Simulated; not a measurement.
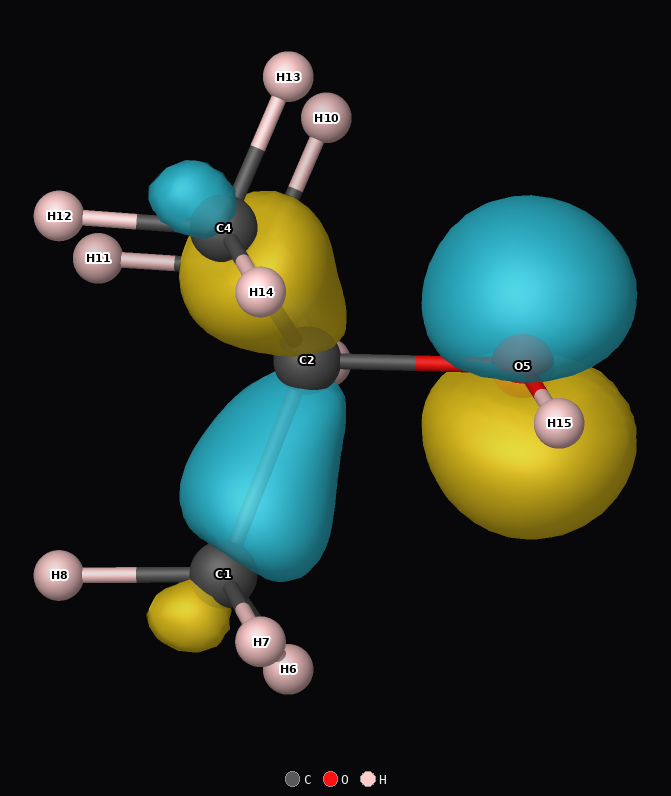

C4H10O (SMILES CC(C)(C)O). The HOMO at ±0.2 Å⁻³ᐟ² (yellow and cyan are the two phases), seen at an oblique angle.

Geometry: PBE0-D4/def2-TZVP.

Theory: RKS PBE0-D4/def2-TZVPP.

Input file:

```
crystal:
  periodic: [false, false, false]
  atoms:
    - {symbol: C, position_ang: [-1.254383, 0.485464, 0.515845]}
    - {symbol: C, position_ang: [0.134154, 0.198266, -0.039333]}
    - {symbol: C, position_ang: [1.035779, -0.375183, 1.037960]}
    - {symbol: C, position_ang: [0.052221, -0.744503, -1.232352]}
    - {symbol: O, position_ang: [0.755618, 1.419980, -0.434421]}
    - {symbol: H, position_ang: [-1.189118, 1.187557, 1.349414]}
    - {symbol: H, position_ang: [-1.895675, 0.925359, -0.254466]}
    - {symbol: H, position_ang: [-1.737848, -0.429150, 0.867774]}
    - {symbol: H, position_ang: [1.114268, 0.322190, 1.874217]}
    - {symbol: H, position_ang: [2.037635, -0.545887, 0.639256]}
    - {symbol: H, position_ang: [0.641009, -1.323089, 1.409051]}
    - {symbol: H, position_ang: [-0.380750, -1.706825, -0.948469]}
    - {symbol: H, position_ang: [1.048330, -0.918840, -1.643932]}
    - {symbol: H, position_ang: [-0.575295, -0.317094, -2.020813]}
    - {symbol: H, position_ang: [0.214055, 1.821755, -1.119722]}
basis:
  gaussian: {orbitals: def2-TZVPP}
hamiltonian: {xc: pbe0, dispersion: d4}
output: {orbitals: {seedname: orbitals}}
```

Run with:

```sh
dft run in.yaml --threads 4 --pin off --events-out ev --progress --plain --max-ram 10444MiB
```

Q: What is the character of this orbital?

A: By Hirshfeld shares it lies mainly on O5 (about 60 %), C2 (about 10 %), C4 (about 10 %) and C1 (about 10 %). Its energy is −7.74 eV.

Time and hardware: a run of the PBE0-D4/def2-TZVPP single point behind this (15 atoms in its input) took 6 s (wall time) on 4 threads of Arm Neoverse V1. The host was shared with other jobs. The program was a development build.
